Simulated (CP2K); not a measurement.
# CH2BBrO2 (SMILES O=CB(O)Br): PM6

What is the energy change on altering one bond length of CH2BBrO2 at PM6? 

Program for the calculation: CP2K 2026.2.

6 further runs of the same task are left out: 6 set aside as unsound or not needed.

## 1. The system as given

CH2BBrO2: 7 atoms, total charge 0, spin state singlet. SMILES: `O=CB(O)Br`. The coordinates come from a GFN2-xTB relaxation. This is one conformer, not always the lowest.

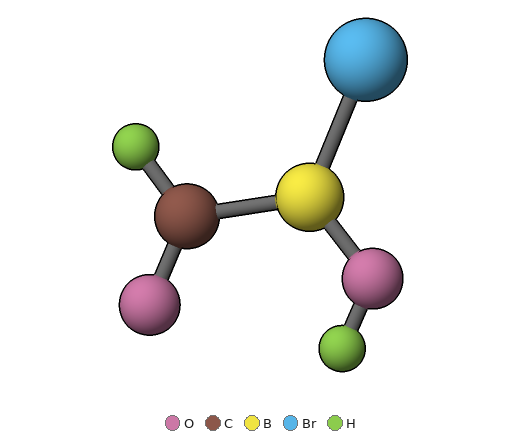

Viewed from a chosen angle; oxygen pink, carbon brown, boron yellow, bromine blue, hydrogen green.

## 2. The energy at PM6

Contents of mol.inp:

```
&force_eval
    method QS
    &dft
        charge 0
        multiplicity 1
        &qs
            method PM6
            eps_default 1.0E-10
            &se
                &coulomb
                    cutoff [angstrom] 50
                    rc_range [angstrom] 0
                &end coulomb
                &exchange
                    cutoff [angstrom] 50
                    rc_range [angstrom] 0
                &end exchange
            &end se
        &end qs
        # isolated system
        &poisson
            periodic NONE
            poisson_solver ANALYTIC
        &end poisson
        # self-consistent field
        &scf
            scf_guess ATOMIC
            eps_scf 1.0E-07
            max_scf 100
            added_mos 8
            &diagonalization
                algorithm STANDARD
            &end diagonalization
            &mixing
                method DIRECT_P_MIXING
                alpha 0.4
            &end mixing
        &end scf
        # extra output
        &print
            &moments
                periodic F
                reference COM
                max_moment 1
            &end moments
            &mo ON
                energies T
                occupation_numbers T
                ndigits 6
                &each
                    qs_scf 0
                &end each
                add_last NUMERIC
            &end mo
            &hirshfeld OFF
            &end hirshfeld
        &end print
    &end dft
    &subsys
        # box in angstrom
        &cell
            abc [angstrom] 9 11.5 11.3
            periodic NONE
        &end cell
        &coord
            O      4.523680     3.989500     6.752475
            C      4.309470     5.152960     6.487235
            B      4.476840     5.713110     4.985515
            O      4.846870     4.905000     4.006385
            Br     4.151840     7.516650     4.595815
            H      3.990180     5.847130     7.293615
            H      5.009820     3.983350     4.228145
        &end coord
    &end subsys
&end force_eval
&global
    project mol
    run_type ENERGY
    print_level MEDIUM
&end global
```

On the command line:

```bash
$ OMP_NUM_THREADS=1 cp2k.psmp -i mol.inp -o mol.out
```

Standard output, shortened:

```text
CP2K| version string:                                       CP2K version 2026.2
[...]
 GLOBAL| Method name                                                        CP2K
[...]
 GLOBAL| Run type                                                         ENERGY
[...]
                             - Atoms:                                          7
[...]
                             - Spherical basis functions:                     27
[...]
 Number of electrons:                                                         28
[...]
     1 P_Mix/Diag. 0.40E+00    0.0     0.69660118       -32.1291919369 -3.21E+01
[...]
    18 DIIS/Diag.  0.67E-07    0.0     0.00000008       -37.3988171428 -1.71E-13
  *** SCF run converged in    18 steps ***
  Core-core repulsion energy [eV]:                           1691.93130701622090
  Core Hamiltonian energy [eV]:                             -1659.51506731311702
  Two-electron integral energy [eV]:                        -2100.17961751251096
  Electronic energy [eV]:                                   -2709.60487606937249
  Total energy [eV]:                                        -1017.67356905315171
  Atomic reference energy [eV]:                              1012.58623644056127
  Heat of formation [kcal/mol]:                              -117.31668634439943
[...]
 SE_DIPOLE| Moment [Debye]          0.06972138       0.05765881      -0.34904410
 SE_DIPOLE| Derivative [a.u.]       0.00000000       0.00000000       0.00000000
 ENERGY| Total FORCE_EVAL ( QS ) energy [hartree]            -37.398817142772913
[...]
```

Wall time 0.22 s (1 thread of Arm Neoverse V2, shared host).

## 3. The distorted shape, same level

Contents of mol.inp:

```
&GLOBAL
    PROJECT_NAME mol
    RUN_TYPE ENERGY
    PRINT_LEVEL MEDIUM
&END GLOBAL
&FORCE_EVAL
    METHOD QS
    &DFT
        &QS
            METHOD PM6
            EPS_DEFAULT 1.0E-10
            &SE
                &COULOMB
                    CUTOFF [angstrom] 50
                    RC_RANGE [angstrom] 0
                &END COULOMB
                &EXCHANGE
                    CUTOFF [angstrom] 50
                    RC_RANGE [angstrom] 0
                &END EXCHANGE
            &END SE
        &END QS
        ! cluster boundary conditions
        &POISSON
            PERIODIC NONE
            POISSON_SOLVER ANALYTIC
        &END POISSON
        ! SCF settings
        &SCF
            SCF_GUESS ATOMIC
            EPS_SCF 1.0E-07
            MAX_SCF 100
            ADDED_MOS 8
            &DIAGONALIZATION
                ALGORITHM STANDARD
            &END DIAGONALIZATION
            &MIXING
                METHOD DIRECT_P_MIXING
                ALPHA 0.4
            &END MIXING
        &END SCF
        ! extra output
        &PRINT
            &MOMENTS
                PERIODIC F
                REFERENCE COM
                MAX_MOMENT 1
            &END MOMENTS
            &MO ON
                ENERGIES T
                OCCUPATION_NUMBERS T
                NDIGITS 6
                &EACH
                    QS_SCF 0
                &END EACH
                ADD_LAST NUMERIC
            &END MO
            &HIRSHFELD OFF
            &END HIRSHFELD
        &END PRINT
    &END DFT
    &SUBSYS
        ! vacuum box
        &CELL
            ABC 9 11.7 11.3
            PERIODIC NONE
        &END CELL
        &COORD
            O      4.523680     3.999333     6.752475
            C      4.309470     5.162793     6.487235
            B      4.476840     5.722943     4.985515
            O      4.846870     4.914833     4.006385
            Br     4.119344     7.706816     4.556850
            H      3.990180     5.856964     7.293615
            H      5.009820     3.993184     4.228145
        &END COORD
    &END SUBSYS
&END FORCE_EVAL
```

On the command line:

```bash
$ OMP_NUM_THREADS=1 cp2k.psmp -i mol.inp > mol.out 2>&1
```

Standard output, shortened:

```text
CP2K| version string:                                       CP2K version 2026.2
[...]
 GLOBAL| Method name                                                        CP2K
[...]
 GLOBAL| Run type                                                         ENERGY
[...]
                             - Atoms:                                          7
[...]
                             - Spherical basis functions:                     27
[...]
 Number of electrons:                                                         28
[...]
     1 P_Mix/Diag. 0.40E+00    0.0     0.69127428       -32.1799185130 -3.22E+01
[...]
    18 DIIS/Diag.  0.50E-07    0.0     0.00000006       -37.3930193272 -1.21E-13
  *** SCF run converged in    18 steps ***
  Core-core repulsion energy [eV]:                           1663.97819086072832
  Core Hamiltonian energy [eV]:                             -1659.90320004670343
  Two-electron integral energy [eV]:                        -2043.18158656622541
  Electronic energy [eV]:                                   -2681.49399332981602
  Total energy [eV]:                                        -1017.51580246908793
  Atomic reference energy [eV]:                              1012.58623644056127
  Heat of formation [kcal/mol]:                              -113.67850219807005
[...]
 SE_DIPOLE| Moment [Debye]         -0.10315129       1.05078760      -0.59520835
 SE_DIPOLE| Derivative [a.u.]       0.00000000       0.00000000       0.00000000
 ENERGY| Total FORCE_EVAL ( QS ) energy [hartree]            -37.393019327237496
[...]
```

It took 0.22 s on 1 thread of Arm Neoverse V2, shared host.

## 4. Results

Level: PM6.

```
                                                          quantity            value
                                         first shape: total energy     -37.39882 Eh
                                        first shape: dipole moment           0.36 D
                                          first shape: HOMO energy        -10.01 eV
                                          first shape: LUMO energy         -1.14 eV
                                        first shape: HOMO–LUMO gap          8.87 eV
                                    first shape: heat of formation  -117.3 kcal/mol
                                     distorted shape: total energy     -37.39302 Eh
                                    distorted shape: dipole moment           1.21 D
                                      distorted shape: HOMO energy        -10.18 eV
                                      distorted shape: LUMO energy         -1.29 eV
                                    distorted shape: HOMO–LUMO gap          8.90 eV
                                distorted shape: heat of formation  -113.7 kcal/mol
energy change with the B3–Br5 bond stretched from 1.874 to 2.061 Å         0.158 eV
```

With the B3–Br5 bond stretched from 1.874 to 2.061 Å the energy rises by 0.16 eV (3.6 kcal/mol). The first shape isn't relaxed at this level, so the change isn't measured from a minimum.
